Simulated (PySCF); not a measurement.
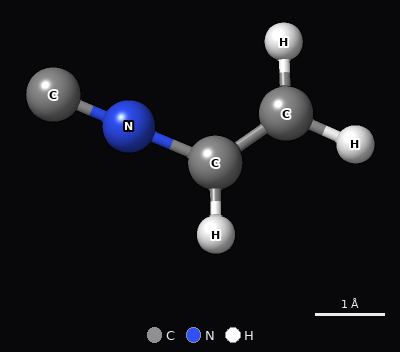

Starting structure of C$_{3}$H$_{3}$N. A ball-and-stick model, seen at a tilt.

The start comes from GFN2-xTB. Its atoms were then displaced at random by about 0.01 Å.

All numbers below come from PySCF, PBE0-D3(BJ)/def2-TZVP geometry optimisation, gas phase.

```xyz
7

C     2.4733   -0.3215    0.1212
N     1.3339    0.0495    0.0817
C     0.0310    0.4716    0.0409
C    -0.9364   -0.3554   -0.1060
H    -0.0715    1.5381    0.1477
H    -1.9854    0.0093   -0.1258
H    -0.8109   -1.4207   -0.2095
```

> Where does the relaxation end?

The energy falls by 13.6 kJ/mol in 8 geometry steps. C1 moves most after the best rigid fit: 0.040 Å. Largest moves by element: C 0.040 Å, N 0.028 Å, H 0.023 Å. Among the contacts that change: C3–C4 1.281 → 1.326 Å, C1–N2 1.199 → 1.169 Å, C4–H6 1.111 → 1.081 Å, C3–H5 1.077 → 1.084 Å. Among the angles between lasting bonds that change: H6–C4–H7 115.6° → 118.7°, C4–C3–H5 125.4° → 122.6°, C3–C4–H7 124.1° → 121.5°.

Final geometry:

```xyz
7

C     2.4808   -0.2824    0.1214
N     1.3556    0.0316    0.0824
C     0.0526    0.4596    0.0445
C    -0.9742   -0.3649   -0.1070
H    -0.0688    1.5319    0.1485
H    -1.9813    0.0280   -0.1305
H    -0.8308   -1.4328   -0.2093
```

Cost: the PBE0-D3(BJ)/def2-TZVP geometry optimisation behind this (7 atoms in its input) took 46 s (wall time) on one thread of Arm Neoverse V1, with a peak memory of 0.55 GiB. The host was shared with other jobs.
